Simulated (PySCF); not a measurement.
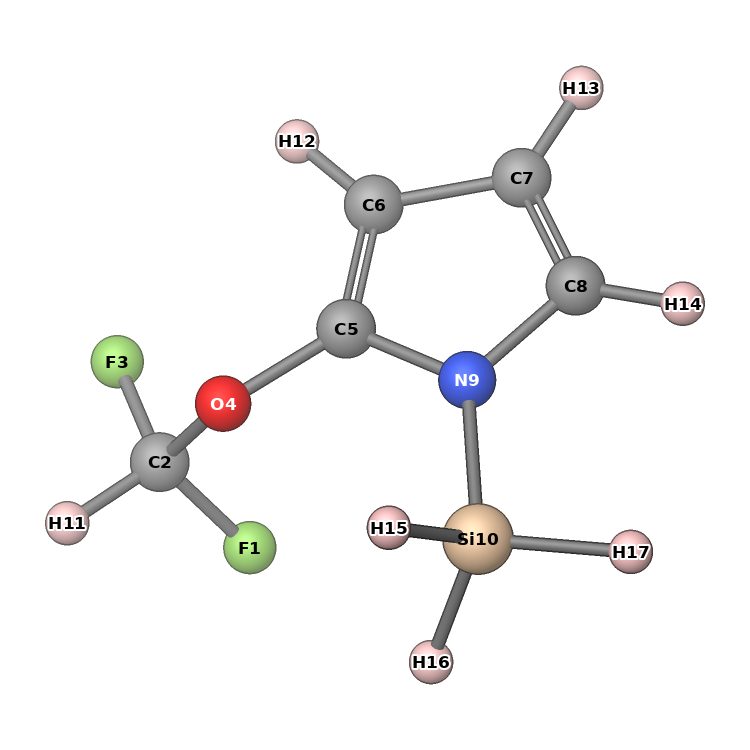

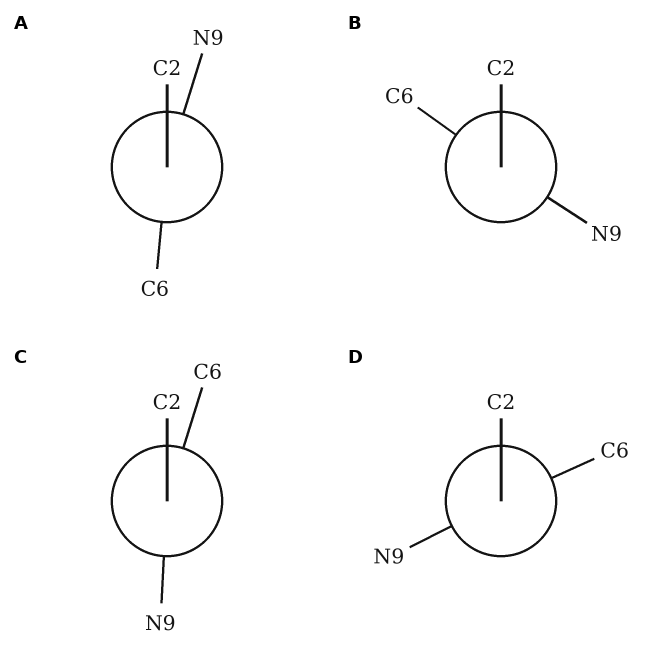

Depth is shown by fading: the farther an atom, the more it takes the colour of the background. Bonds that would overlap in a projection are set slightly apart. The geometry was computed by an optimisation with PBE0-D3(BJ)/def2-SVP. No frequency run is at hand to confirm it as a minimum.

### Which Newman projection shows the view along O4–C5, with O4 in front?

D. The torsion angle C2–O4–C5–N9 is −117°, anticlinal.

The PBE0-D3(BJ)/def2-SVP geometry optimisation behind this (17 atoms in its input) took 4.3 min on one thread of Arm Neoverse N1, with a peak memory of 0.76 GiB. The host was shared, so the time is rough.
